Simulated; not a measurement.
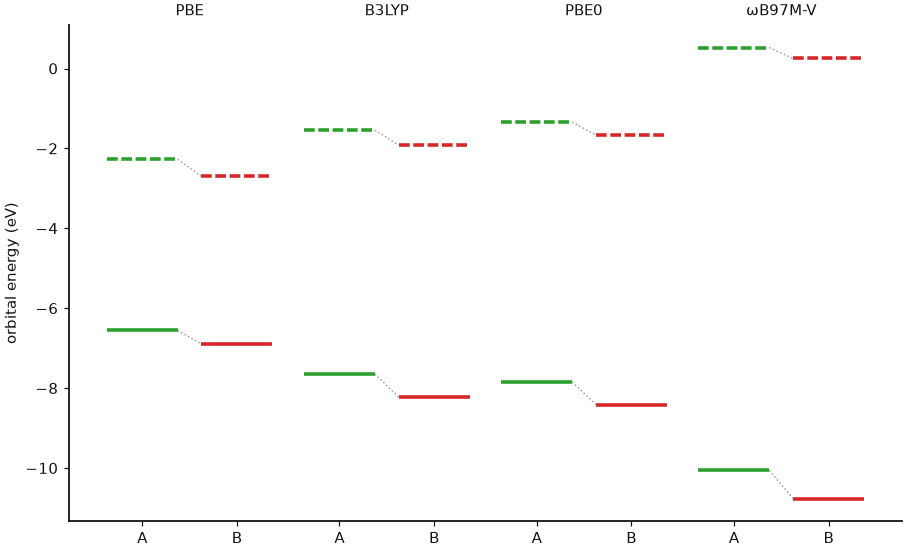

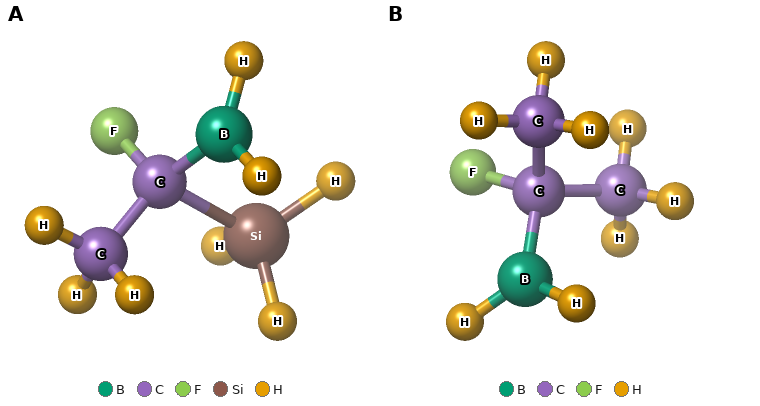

One change: A, C₂H₈BFSi (SMILES B[C@@](C)(F)[SiH3]), becomes B, C₃H₈BF (SMILES BC(C)(C)F). SiH₃ on C is replaced by CH₃. HOMO (solid) and LUMO (dashed) computed in def2-TZVPP at PBE0-D4/def2-TZVP geometries, both minima by their frequencies, gas phase. Empty levels above zero depend strongly on the basis.

**What does the change do to HOMO and LUMO?**

PBE: the HOMO falls by 0.34 eV, the LUMO falls by 0.42 eV, and the separation goes from 4.28 to 4.20 eV. B3LYP: the HOMO falls by 0.58 eV, the LUMO falls by 0.37 eV, and the separation goes from 6.10 to 6.31 eV. PBE0: the HOMO falls by 0.57 eV, the LUMO falls by 0.32 eV, and the separation goes from 6.50 to 6.75 eV. ωB97M-V: the HOMO falls by 0.71 eV, the LUMO falls by 0.27 eV, and the separation goes from 10.58 to 11.02 eV.

**Do the functionals agree on the effect?**

They agree on the direction for both levels; the HOMO shift lies between −0.71 and −0.34 eV and the LUMO shift between −0.42 and −0.27 eV, while the separations themselves differ by up to 6.8 eV between functionals.
